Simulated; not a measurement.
```sh
dft run in.yaml --threads 2 --pin off --events-out ev --progress --plain --max-ram 4352MiB
```

```yaml
crystal:
  periodic: [false, false, false]
  atoms:
    - {symbol: O, position_ang: [-0.199943, -0.715161, 1.404821]}
    - {symbol: Si, position_ang: [0.311349, -0.058953, 0.020347]}
    - {symbol: O, position_ang: [1.738830, -0.060831, -0.467225]}
    - {symbol: S, position_ang: [-1.224561, 0.832721, -1.093612]}
    - {symbol: H, position_ang: [-1.124327, -0.678602, 1.654981]}
    - {symbol: H, position_ang: [-2.216070, 0.550072, -0.231222]}
basis:
  gaussian: {orbitals: def2-TZVPP}
hamiltonian: {xc: pbe0, dispersion: d4}
output: {orbitals: {seedname: orbitals}}
```

Describe the molecule in this file.

The molecule is H₂O₂SSi. This geometry has Cs symmetry. All atoms lie on one plane. Coordination: 1 O bent; 1 Si trigonal planar; 1 S bent.

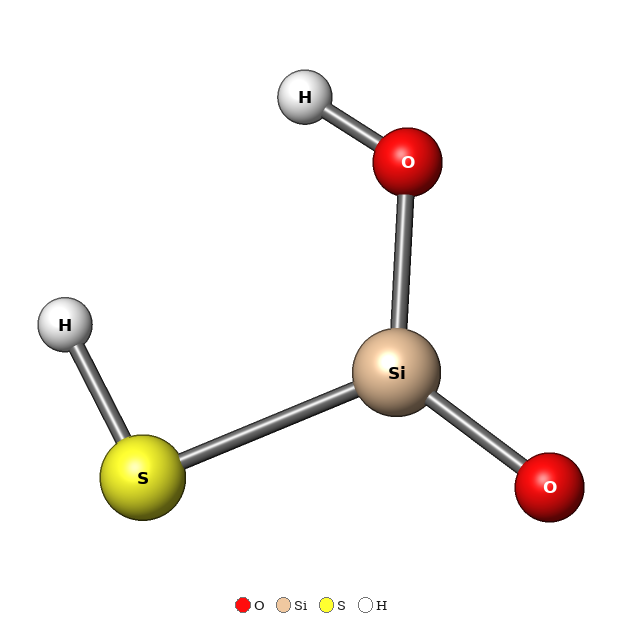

Timing: the PBE0-D4/def2-TZVPP run behind this (6 atoms in its input) took 2.6 s of wall time on 2 threads of Arm Neoverse V2. The host was shared with other jobs. The program was a development build.
